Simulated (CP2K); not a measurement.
**OH− (hydroxide) at AM1**

Aim: the vertical ionisation energy of OH− (hydroxide) at AM1, from 2 runs. 

The results are computed with CP2K 2026.2.

**1. The molecule**

The species is OH− (2 atoms), meant as a singlet with charge -1. SMILES: `[OH-]`. The shape is that of a PBE0-D4/def2-TZVPD optimisation.

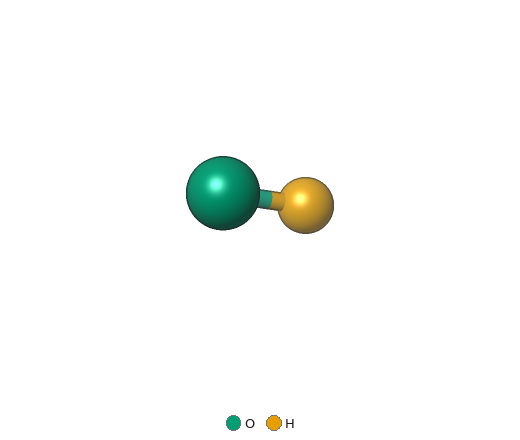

Viewed from a chosen angle; oxygen teal, hydrogen amber.

**2. The energy at AM1**

qs.inp

```
&FORCE_EVAL
   METHOD Quickstep
   &DFT
      CHARGE -1
      &QS
         METHOD AM1
         EPS_DEFAULT 1.0E-10
         &SE
            &COULOMB
               CUTOFF [angstrom] 50
               RC_RANGE [angstrom] 0
            &END COULOMB
            &EXCHANGE
               CUTOFF [angstrom] 50
               RC_RANGE [angstrom] 0
            &END EXCHANGE
         &END SE
      &END QS
      &POISSON
         PERIODIC NONE
         POISSON_SOLVER ANALYTIC
      &END POISSON
      &SCF
         SCF_GUESS ATOMIC
         EPS_SCF 1.0E-06
         MAX_SCF 80
         ADDED_MOS 4
         &DIAGONALIZATION
            ALGORITHM STANDARD
         &END DIAGONALIZATION
         &MIXING
            METHOD DIRECT_P_MIXING
            ALPHA 0.4
         &END MIXING
      &END SCF
      &PRINT
         &MOMENTS
            PERIODIC F
            REFERENCE COM
            MAX_MOMENT 1
         &END MOMENTS
         &MO ON
            ENERGIES T
            OCCUPATION_NUMBERS T
            NDIGITS 6
            &EACH
               QS_SCF 0
            &END EACH
            ADD_LAST NUMERIC
         &END MO
         &HIRSHFELD OFF
         &END HIRSHFELD
      &END PRINT
   &END DFT
   &SUBSYS
      &CELL
         ABC 12.8 12.3 12.4
         PERIODIC NONE
      &END CELL
      &COORD
         O      0.411800    -0.131800     0.212500
         H     -0.411800     0.131800    -0.212500
      &END COORD
      &TOPOLOGY
         &CENTER_COORDINATES
         &END CENTER_COORDINATES
      &END TOPOLOGY
   &END SUBSYS
&END FORCE_EVAL

&GLOBAL
   PROJECT_NAME qs
   RUN_TYPE ENERGY
   PRINT_LEVEL MEDIUM
&END GLOBAL
```

Launch:

```bash
$ OMP_NUM_THREADS=1 cp2k.psmp -i qs.inp -o qs.out
```

What it wrote:

```text
CP2K| version string:                                       CP2K version 2026.2
[...]
 GLOBAL| Method name                                                        CP2K
[...]
 GLOBAL| Run type                                                         ENERGY
[...]
 *** WARNING in qs_environment.F:2210 :: More added MOs requested than     ***
 *** available. The full set of unoccupied MOs will be used. Use           ***
 *** 'ADDED_MOS -1' to always use all available MOs and to get rid of this ***
[...]
                             - Atoms:                                          2
[...]
                             - Spherical basis functions:                      5
[...]
 Number of electrons:                                                          8
[...]
     1 P_Mix/Diag. 0.40E+00    0.0     0.76879606       -11.2396454686 -1.12E+01
[...]
    12 DIIS/Diag.  0.20E-08    0.0     3.7015E-09       -12.2353670956 -3.28E-10
  *** SCF run converged in    12 steps ***
  Core-core repulsion energy [eV]:                             68.27250341919675
  Core Hamiltonian energy [eV]:                              -612.57522866229851
  Two-electron integral energy [eV]:                          422.72290915592794
  Electronic energy [eV]:                                    -401.21377408433460
  Total energy [eV]:                                         -332.94127066513784
  Atomic reference energy [eV]:                               332.33802585983796
  Heat of formation [kcal/mol]:                               -13.91115678914075
[...]
 SE_DIPOLE| Moment [Debye]          0.79964876      -0.25593421       0.41264051
 SE_DIPOLE| Derivative [a.u.]       0.00000000       0.00000000       0.00000000
 ENERGY| Total FORCE_EVAL ( QS ) energy [hartree]            -12.235367095632629
[...]
```

It took 0.26 s on 1 thread of Arm Neoverse V1, shared host.

**3. Doublet neutral OH**

job.inp

```
&global
  project job
  run_type ENERGY
  print_level MEDIUM
&end
&force_eval
  method QUICKSTEP
  &dft
    multiplicity 2
    lsd T
    &qs
      method AM1
      eps_default 1.0E-10
      &se
        &coulomb
          cutoff [angstrom] 50
          rc_range [angstrom] 0
        &end
        &exchange
          cutoff [angstrom] 50
          rc_range [angstrom] 0
        &end
      &end
    &end
    &poisson
      periodic NONE
      poisson_solver ANALYTIC
    &end
    &scf
      scf_guess ATOMIC
      eps_scf 1.0E-06
      max_scf 80
      added_mos 4
      &diagonalization
        algorithm STANDARD
      &end
      &mixing
        method DIRECT_P_MIXING
        alpha 0.4
      &end
    &end
    &print
      &moments
        periodic F
        reference COM
        max_moment 1
      &end
      &mo ON
        energies T
        occupation_numbers T
        ndigits 6
        &each
          qs_scf 0
        &end
        add_last NUMERIC
      &end
      &hirshfeld OFF
      &end
    &end
  &end
  &subsys
    &cell
      abc 12.8 12.3 12.4
      periodic NONE
    &end
    &coord
      O      0.411800    -0.131800     0.212500
      H     -0.411800     0.131800    -0.212500
    &end
    &topology
      &center_coordinates
      &end
    &end
  &end
&end
```

Launch:

```bash
$ OMP_NUM_THREADS=1 cp2k.psmp -i job.inp > job.out 2>&1
```

What it wrote:

```text
CP2K| version string:                                       CP2K version 2026.2
[...]
 GLOBAL| Method name                                                        CP2K
[...]
 GLOBAL| Run type                                                         ENERGY
[...]
 *** WARNING in qs_environment.F:2191 :: More ADDED_MOs requested for beta ***
 *** spin than available.                                                  ***
 *** WARNING in qs_environment.F:2210 :: More added MOs requested than     ***
 *** available. The full set of unoccupied MOs will be used. Use           ***
 *** 'ADDED_MOS -1' to always use all available MOs and to get rid of this ***
[...]
                             - Atoms:                                          2
[...]
                             - Spherical basis functions:                      5
[...]
 Number of electrons:                                                          4
[...]
     1 P_Mix/Diag. 0.40E+00    0.0     0.57365817       -10.9345612390 -1.09E+01
[...]
    14 DIIS/Diag.  0.16E-06    0.0     0.00000030       -12.2119897171 -6.82E-12
  *** SCF run converged in    14 steps ***
  Core-core repulsion energy [eV]:                             68.27250341919675
  Core Hamiltonian energy [eV]:                              -545.87945676902041
  Two-electron integral energy [eV]:                          290.60362701095841
  Electronic energy [eV]:                                    -400.57764326354118
  Total energy [eV]:                                         -332.30513984434441
  Atomic reference energy [eV]:                               332.33802585983796
  Heat of formation [kcal/mol]:                                 0.75836959337471
[...]
 SE_DIPOLE| Moment [Debye]          1.21497112      -0.38886157       0.62695814
 SE_DIPOLE| Derivative [a.u.]       0.00000000       0.00000000       0.00000000
 ENERGY| Total FORCE_EVAL ( QS ) energy [hartree]            -12.211989717100661
[...]
```

Wall time 0.28 s (1 thread of Arm Neoverse V1, shared host).

**4. What came out**

Level: AM1.

| quantity | value |
| --- | --- |
| singlet OH−: total energy | -12.23537 Eh |
| singlet OH−: HOMO energy | -0.89 eV |
| singlet OH−: LUMO energy | 15.79 eV |
| singlet OH−: HOMO–LUMO gap | 16.68 eV |
| singlet OH−: heat of formation | -13.9 kcal/mol |
| doublet neutral OH: total energy | -12.21199 Eh |
| doublet neutral OH: dipole moment | 1.42 D |
| doublet neutral OH: HOMO energy (highest over α and β) | -12.60 eV |
| doublet neutral OH: LUMO energy (lowest over α and β) | -0.39 eV |
| doublet neutral OH: heat of formation | 0.8 kcal/mol |
| vertical detachment energy (to the doublet neutral) | 0.636 eV |

What this shows: The vertical ionisation energy comes to 0.64 eV (14.7 kcal/mol).
